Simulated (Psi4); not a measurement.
## Energy and gradient calculation, with input and output: CH$_{5}$BN$_{2}$O

CH$_{5}$BN$_{2}$O, SMILES N=C(N)BO, computed with TPSSh/6-31G*, RKS (Psi4 1.11).

The geometry comes from this level: PBE0-D4/def2-TZVP.

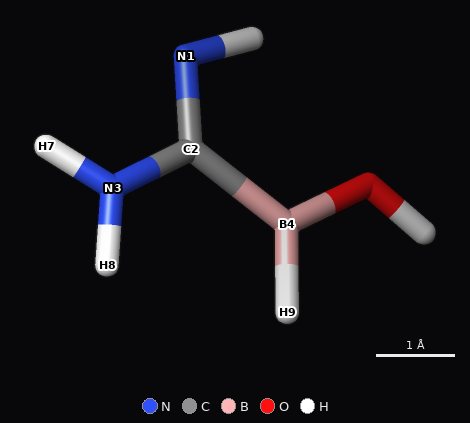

The structure (stick view, seen at a tilt; atoms are numbered from 1 in the order of the input).

The input (calc.py):
```python
import psi4

psi4.set_memory('1600 MB')
psi4.set_num_threads(1)
psi4.set_output_file('output.dat', False)

molecule = psi4.geometry("""
N     -1.544700    -0.061200    -0.720000
C     -0.479200    -0.358000    -0.074900
N     -0.356300    -1.588800     0.510500
B      0.735400     0.631600     0.136900
O      0.595200     1.880900    -0.347400
H     -1.487400     0.900700    -1.044400
H     -1.043800    -2.285600     0.272900
H      0.553200    -1.913500     0.781700
H      1.751300     0.299600     0.691200
H      1.359500     2.442900    -0.203600
symmetry c1
""")

psi4.set_options({
    'basis': '6-31G*',
    'scf_type': 'df',
    'diis_max_vecs': 4,
})

energy_value, wavefunction = psi4.gradient("TPSSH", return_wfn=True)
print('gradient / Eh bohr^-1')
print(energy_value.np.round(6))
print(f'energy = {wavefunction.energy():.10f} Eh')
```

Hardware: 1 thread of Intel Xeon @ 2.90GHz (Ice Lake), 16 GiB of memory available, shared host.

Launched with:
```bash
python calc.py
```

The program's output:
```
Psi4 1.11 release

gradient() will perform analytic gradient computation.

   => Loading Basis Set <=

    Name: 6-31G*
    Role: ORBITAL
    Keyword: BASIS

         ---------------------------------------------------------
                                   SCF
                              RKS Reference
                        1 Threads,   1525 MiB Core
         ---------------------------------------------------------

  ==> Geometry <==

    Molecular point group: c1
    Full point group: C1

    Geometry (in Angstrom), charge = 0, multiplicity = 1:

       Center              X                  Y                   Z               Mass
    ------------   -----------------  -----------------  -----------------  -----------------
         N           -1.355772048566    -0.187182706245    -0.617567521778    14.003074004430
         C           -0.290272048566    -0.483982706245     0.027532478222    12.000000000000
         N           -0.167372048566    -1.714782706245     0.612932478222    14.003074004430
         B            0.924327951434     0.505617293755     0.239332478222    11.009305360000
         O            0.784127951434     1.754917293755    -0.244967521778    15.994914619570
         H           -1.298472048566     0.774717293755    -0.941967521778     1.007825032230
         H           -0.854872048566    -2.411582706245     0.375332478222     1.007825032230
         H            0.742127951434    -2.039482706245     0.884132478222     1.007825032230
         H            1.940227951434     0.173617293755     0.793632478222     1.007825032230
         H            1.548427951434     2.316917293755    -0.101167521778     1.007825032230

  Running in c1 symmetry.

  Rotational constants: A =      0.35124  B =      0.12486  C =      0.09222 [cm^-1]
  Rotational constants: A =  10529.85792  B =   3743.09837  C =   2764.66784 [MHz]
  Nuclear repulsion =  157.884469770146183

  Charge       = 0
  Multiplicity = 1
  Electrons    = 38
  Nalpha       = 19
  Nbeta        = 19

  ==> Algorithm <==

  SCF Algorithm Type is DF.
  DIIS enabled.
  MOM disabled.
  Fractional occupation disabled.
  Guess Type is SAD.
  Energy threshold   = 1.00e-08
  Density threshold  = 1.00e-08
  Integral threshold = 1.00e-12

  ==> Primary Basis <==

  Basis Set: 6-31G*
    Blend: 6-31G*
    Number of shells: 40
    Number of basis functions: 85
    Number of Cartesian functions: 85
    Spherical Harmonics?: false
    Max angular momentum: 2

  ==> DFT Potential <==

   => LibXC <=

    Version 7.1.2

   => Composite Functional: TPSSH <=

    TPSSh Hyb-GGA Exchange-Correlation Functional

    Deriv               =              1
    GGA                 =           TRUE
    Meta                =           TRUE

    Exchange Hybrid     =           TRUE
    MP2 Hybrid          =          FALSE

   => Exchange Functionals <=

    0.9000   Tao, Perdew, Staroverov & Scuseria

   => Exact (HF) Exchange <=

    0.1000               HF

   => Correlation Functionals <=

    1.0000   Tao, Perdew, Staroverov & Scuseria

   => LibXC Density Thresholds  <==

    XC_HYB_MGGA_XC_TPSSH:  1.00E-15

   => Molecular Quadrature <=

    Radial Scheme          =       TREUTLER
    Pruning Scheme         =           NONE
    Nuclear Scheme         =       TREUTLER

    Blocking Scheme        =         OCTREE
    BS radius alpha        =              1
    Pruning alpha          =              1
    Radial Points          =             75
    Spherical Points       =            302
    Total Points           =         213931
    Total Blocks           =           1645
    Max Points             =            256
    Max Functions          =             84
    Weights Tolerance      =       1.00E-15

   => Loading Basis Set <=

    Name: (6-31G* AUX)
    Role: JKFIT
    Keyword: DF_BASIS_SCF

  ==> Integral Setup <==

  DFHelper Memory: AOs need 0.032 GiB; user supplied 0.032 GiB.
  SCF_SUBTYPE=INCORE selected. In-core MEM_DF algorithm will be used.
  Using in-core AOs.

  ==> MemDFJK: Density-Fitted J/K Matrices <==

    J tasked:                   Yes
    K tasked:                   Yes
    wK tasked:                   No
    Memory [MiB]:                32
    Algorithm:                 Core
    Schwarz Cutoff:           1E-12
    Mask sparsity (%):       0.9135
    Fitting Condition:        1E-10

   => Auxiliary Basis Set <=

  Basis Set: (6-31G* AUX)
    Blend: CC-PVDZ-JKFIT
    Number of shells: 165
    Number of basis functions: 530
    Number of Cartesian functions: 530
    Spherical Harmonics?: false
    Max angular momentum: 3

  Cached 50.0% of DFT collocation blocks in 0.551 [GiB].

  Minimum eigenvalue in the overlap matrix is 2.7343081171E-03.
  Reciprocal condition number of the overlap matrix is 3.9380574177E-04.
    Using symmetric orthogonalization.

  ==> Pre-Iterations <==

  SCF Guess: Superposition of Atomic Densities via on-the-fly atomic UHF (no occupation information).

   -------------------------
    Irrep   Nso     Nmo
   -------------------------
     A         85      85
   -------------------------
    Total      85      85
   -------------------------

  ==> Iterations <==

                           Total Energy        Delta E     RMS |[F,P]|

   @DF-RKS iter SAD:  -250.12950629865537   -2.50130e+02   0.00000e+00
   @DF-RKS iter   1:  -250.34100710069384   -2.11501e-01   1.10675e-02 DIIS/ADIIS
   @DF-RKS iter   2:  -249.78890688252483    5.52100e-01   1.64839e-02 DIIS/ADIIS
   @DF-RKS iter   3:  -250.66317000755757   -8.74263e-01   4.00369e-03 DIIS/ADIIS
   @DF-RKS iter   4:  -250.71466787766133   -5.14979e-02   1.68513e-03 DIIS/ADIIS
   @DF-RKS iter   5:  -250.72311080185014   -8.44292e-03   5.01311e-04 DIIS/ADIIS
   @DF-RKS iter   6:  -250.72384134958685   -7.30548e-04   1.88257e-04 DIIS/ADIIS
   @DF-RKS iter   7:  -250.72395409824355   -1.12749e-04   3.74390e-05 DIIS
   @DF-RKS iter   8:  -250.72395456959075   -4.71347e-07   3.41926e-05 DIIS
   @DF-RKS iter   9:  -250.72395867564705   -4.10606e-06   2.61702e-06 DIIS
   @DF-RKS iter  10:  -250.72395869194631   -1.62993e-08   1.36881e-06 DIIS
   @DF-RKS iter  11:  -250.72395869507255   -3.12625e-09   1.15249e-06 DIIS
   @DF-RKS iter  12:  -250.72395869875459   -3.68203e-09   4.08271e-07 DIIS
   @DF-RKS iter  13:  -250.72395869922488   -4.70294e-10   1.48635e-07 DIIS
   @DF-RKS iter  14:  -250.72395869925811   -3.32250e-11   1.14236e-07 DIIS
   @DF-RKS iter  15:  -250.72395869929534   -3.72324e-11   3.48398e-08 DIIS
   @DF-RKS iter  16:  -250.72395869929846   -3.12639e-12   1.38794e-08 DIIS
   @DF-RKS iter  17:  -250.72395869929835    1.13687e-13   1.61075e-08 DIIS
   @DF-RKS iter  18:  -250.72395869929866   -3.12639e-13   6.17110e-09 DIIS
  Energy and wave function converged.

  ==> Post-Iterations <==

   Electrons on quadrature grid:
      Ntotal   =   37.9999981284 ; deviation = -1.872e-06

    Orbital Energies [Eh]
    ---------------------

    Doubly Occupied:

       1A    -19.114107     2A    -14.264486     3A    -14.209992
       4A    -10.153434     5A     -6.722081     6A     -1.026618
       7A     -0.901464     8A     -0.808789     9A     -0.587261
      10A     -0.553067    11A     -0.512438    12A     -0.441445
      13A     -0.410622    14A     -0.396918    15A     -0.367413
      16A     -0.329215    17A     -0.325257    18A     -0.214629
      19A     -0.204702

    Virtual:

      20A     -0.045006    21A      0.058074    22A      0.088502
      23A      0.104949    24A      0.151164    25A      0.157425
      26A      0.192036    27A      0.231848    28A      0.281769
      29A      0.350861    30A      0.411660    31A      0.432247
      32A      0.475650    33A      0.503768    34A      0.607382
      35A      0.634434    36A      0.640724    37A      0.696389
      38A      0.715236    39A      0.750906    40A      0.760857
      41A      0.816073    42A      0.843922    43A      0.880600
      44A      0.894678    45A      0.918490    46A      0.933279
      47A      0.940425    48A      0.983504    49A      1.031756
      50A      1.076314    51A      1.159607    52A      1.212419
      53A      1.234032    54A      1.238740    55A      1.338422
      56A      1.406777    57A      1.437351    58A      1.494923
      59A      1.554676    60A      1.645320    61A      1.690087
      62A      1.754690    63A      1.786073    64A      1.828954
      65A      1.888209    66A      1.919935    67A      2.027117
      68A      2.184852    69A      2.216533    70A      2.235858
      71A      2.264863    72A      2.383874    73A      2.452871
      74A      2.487484    75A      2.563359    76A      2.595045
      77A      2.691415    78A      2.831151    79A      2.975615
      80A      2.996917    81A      3.509285    82A      3.835625
      83A      3.880085    84A      3.959745    85A      4.370228

    Final Occupation by Irrep:
              A
    DOCC [    19 ]
    NA   [    19 ]
    NB   [    19 ]

  @DF-RKS Final Energy:  -250.72395869929866

   => Energetics <=

    Nuclear Repulsion Energy =            157.8844697701461826
    One-Electron Energy =                -653.1509939103447095
    Two-Electron Energy =                 275.1488122905895466
    DFT Exchange-Correlation Energy =     -30.6062468496897182
    Empirical Dispersion Energy =           0.0000000000000000
    VV10 Nonlocal Energy =                  0.0000000000000000
    Total Energy =                       -250.7239586992986631

Computation Completed

Properties will be evaluated at   0.000000,   0.000000,   0.000000 [a0]

Properties computed using the SCF density matrix

 Multipole Moments:

 ------------------------------------------------------------------------------------
     Multipole            Electronic (a.u.)      Nuclear  (a.u.)        Total (a.u.)
 ------------------------------------------------------------------------------------

 L = 1.  Multiply by 2.5417464519 to convert [e a0] to [Debye]
 Dipole X            :          0.3360669            1.0742378            1.4103046
 Dipole Y            :          1.7828578           -1.5798920            0.2029658
 Dipole Z            :         -0.3964174            0.7174046            0.3209872
 Magnitude           :                                                    1.4605434

 ------------------------------------------------------------------------------------

	total time  =         31 seconds =       0.52 minutes

         ------------------------------------------------------------
                                   SCF GRAD
         ------------------------------------------------------------

  ==> Geometry <==

    Molecular point group: c1
    Full point group: C1

    Geometry (in Angstrom), charge = 0, multiplicity = 1:

       Center              X                  Y                   Z               Mass
    ------------   -----------------  -----------------  -----------------  -----------------
         N           -1.355772048566    -0.187182706245    -0.617567521778    14.003074004430
         C           -0.290272048566    -0.483982706245     0.027532478222    12.000000000000
         N           -0.167372048566    -1.714782706245     0.612932478222    14.003074004430
         B            0.924327951434     0.505617293755     0.239332478222    11.009305360000
         O            0.784127951434     1.754917293755    -0.244967521778    15.994914619570
         H           -1.298472048566     0.774717293755    -0.941967521778     1.007825032230
         H           -0.854872048566    -2.411582706245     0.375332478222     1.007825032230
         H            0.742127951434    -2.039482706245     0.884132478222     1.007825032230
         H            1.940227951434     0.173617293755     0.793632478222     1.007825032230
         H            1.548427951434     2.316917293755    -0.101167521778     1.007825032230

  Nuclear repulsion =  157.884469770146183

  ==> Basis Set <==

  Basis Set: 6-31G*
    Blend: 6-31G*
    Number of shells: 40
    Number of basis functions: 85
    Number of Cartesian functions: 85
    Spherical Harmonics?: false
    Max angular momentum: 2

  ==> DFJKGrad: Density-Fitted SCF Gradients <==

    Gradient:                    1
    J tasked:                  Yes
    K tasked:                  Yes
    wK tasked:                  No
    Integrals threads:           1
    Memory [MiB]:             1144
    Schwarz Cutoff:          1E-12
    Fitting Condition:       1E-10

   => Auxiliary Basis Set <=

  Basis Set: (6-31G* AUX)
    Blend: CC-PVDZ-JKFIT
    Number of shells: 165
    Number of basis functions: 530
    Number of Cartesian functions: 530
    Spherical Harmonics?: false
    Max angular momentum: 3

  ==> DFT Potential <==

   => LibXC <=

    Version 7.1.2

   => Composite Functional: TPSSH <=

    TPSSh Hyb-GGA Exchange-Correlation Functional

    Deriv               =              1
    GGA                 =           TRUE
    Meta                =           TRUE

    Exchange Hybrid     =           TRUE
    MP2 Hybrid          =          FALSE

   => Exchange Functionals <=

    0.9000   Tao, Perdew, Staroverov & Scuseria

   => Exact (HF) Exchange <=

    0.1000               HF

   => Correlation Functionals <=

    1.0000   Tao, Perdew, Staroverov & Scuseria

   => LibXC Density Thresholds  <==

    XC_HYB_MGGA_XC_TPSSH:  1.00E-15

   => Molecular Quadrature <=

    Radial Scheme          =       TREUTLER
    Pruning Scheme         =           NONE
    Nuclear Scheme         =       TREUTLER

    Blocking Scheme        =         OCTREE
    BS radius alpha        =              1
    Pruning alpha          =              1
    Radial Points          =             75
    Spherical Points       =            302
    Total Points           =         213931
    Total Blocks           =           1645
    Max Points             =            256
    Max Functions          =             84
    Weights Tolerance      =       1.00E-15

  -Total Gradient:
     Atom            X                  Y                   Z
    ------   -----------------  -----------------  -----------------
       1        0.018030452663     0.002960573313     0.008469167700
       2       -0.014854248403    -0.007007468610    -0.004005499335
       3        0.001352255551     0.002767501056    -0.005350570945
       4       -0.004758456404     0.008309861473    -0.005135874845
       5        0.010906446061    -0.003001552939     0.005921244955
       6       -0.000631868024    -0.005962882158     0.001499692109
       7        0.003157700428     0.004513903504     0.001385587846
       8       -0.004816377195     0.003146287320    -0.001020022405
       9        0.000186574534    -0.000432311049     0.000265393793
      10       -0.008565739373    -0.005217457669    -0.001993012890

	total time  =          2 seconds =       0.03 minutes
```

Standard output:
```
gradient / Eh bohr^-1
[[ 0.01803   0.002961  0.008469]
 [-0.014854 -0.007007 -0.004005]
 [ 0.001352  0.002768 -0.005351]
 [-0.004758  0.00831  -0.005136]
 [ 0.010906 -0.003002  0.005921]
 [-0.000632 -0.005963  0.0015  ]
 [ 0.003158  0.004514  0.001386]
 [-0.004816  0.003146 -0.00102 ]
 [ 0.000187 -0.000432  0.000265]
 [-0.008566 -0.005217 -0.001993]]
energy = -250.7239586993 Eh
```

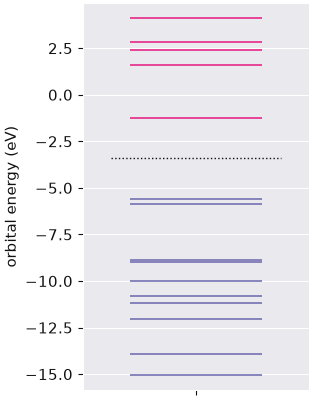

Orbital energies near the frontier; the dotted line parts filled from empty levels, and levels within 0.02 eV of each other stand side by side. Highest filled −5.57 eV, lowest empty −1.22 eV, 4.35 eV apart.

Results in brief:

- outcome: converged
- total energy: −250.723959 hartree
- basis functions: 85
- largest force: 1.036 eV/Å
- HOMO: −5.57 eV
- LUMO: −1.22 eV
- dipole moment: 3.71 D
- wall time: 34 s
- peak memory: 0.81 GiB
